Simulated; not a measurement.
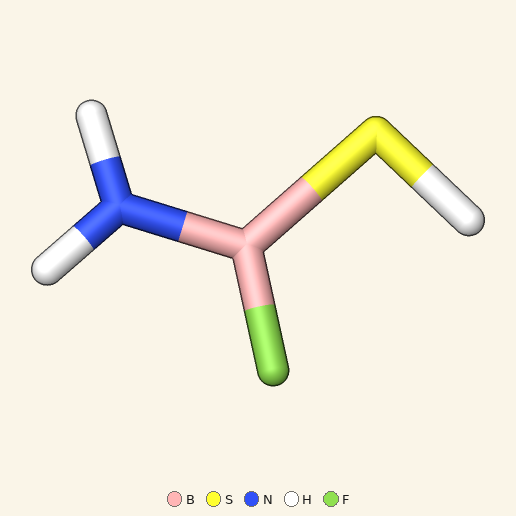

The geometry was computed by an optimisation with PBE0-D4/def2-TZVP. Level of theory: RKS BHLYP-D4/def2-TZVPP.

Computed properties:

The species is BFH₃NS.
- dispersion correction: −13.7 kJ/mol

Timing: the BHLYP-D4/def2-TZVPP run behind this (7 atoms in its input) took 2 s of wall time on 2 threads of Arm Neoverse V2. The host was shared, and the program was a development build.
